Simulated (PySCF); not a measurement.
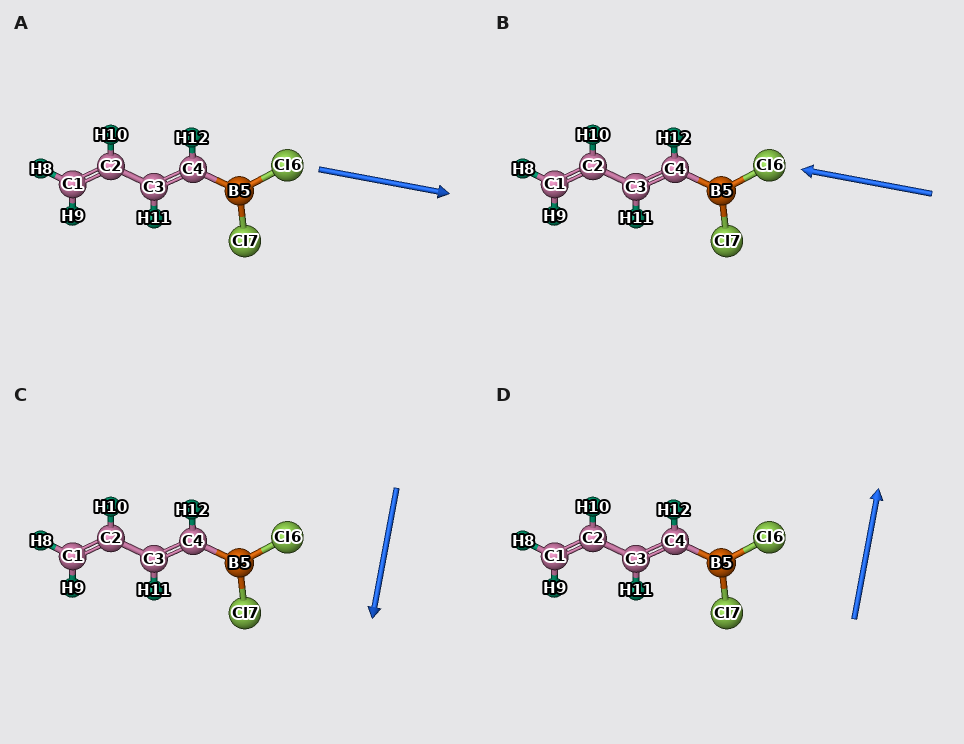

The same molecule four times, each with an arrow. The computed structure is the end point of a GFN2-xTB optimisation. No frequency run is at hand to confirm it as a minimum. Method: B3LYP/pcJ-1, gas phase (PySCF 2.14.0).

### Which arrow points along the dipole moment, from the negative to the positive end?

B. The dipole moment is 2.89 D; it points from the side of Cl6 to the side of H8 (the outermost atoms at the two ends).

The geometry is semi-empirical. Around B such bond lengths and angles can be off by a tenth of an ångström or more and by several degrees, and values that hang on the shape move with them.

Cost: the B3LYP/pcJ-1 indirect spin-spin coupling run behind this (12 atoms in its input) took 50 s of wall time on one thread of Arm Neoverse V1, with a peak memory of 0.97 GiB. The host was shared, so the time is rough.
